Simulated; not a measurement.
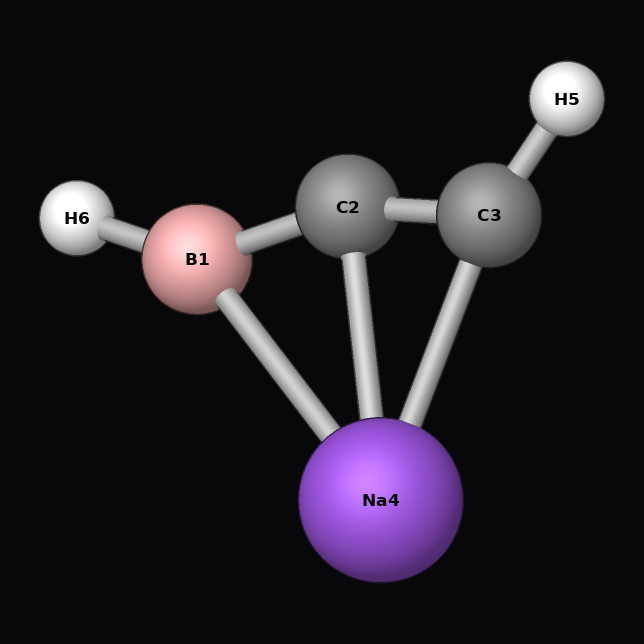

The questions are on Mulliken charges. The computed structure is the end point of a PBE-D4/def2-SVP optimisation. No frequency run is at hand to confirm it as a minimum. Level of theory: RKS PBE-D4/def2-SVP.

List the Mulliken charges.

```tsv
atom	value (e)
B1	−0.30
C2	−0.05
C3	−0.25
Na4	0.54
H5	0.05
H6	0.01
```

Mulliken values depend strongly on the basis set and can even reverse the polarity of a bond.

The run behind this (6 atoms in its input) needed 27 s of wall time on 2 threads of Arm Neoverse V2. The host was shared, so the time is rough. The program was a development build.
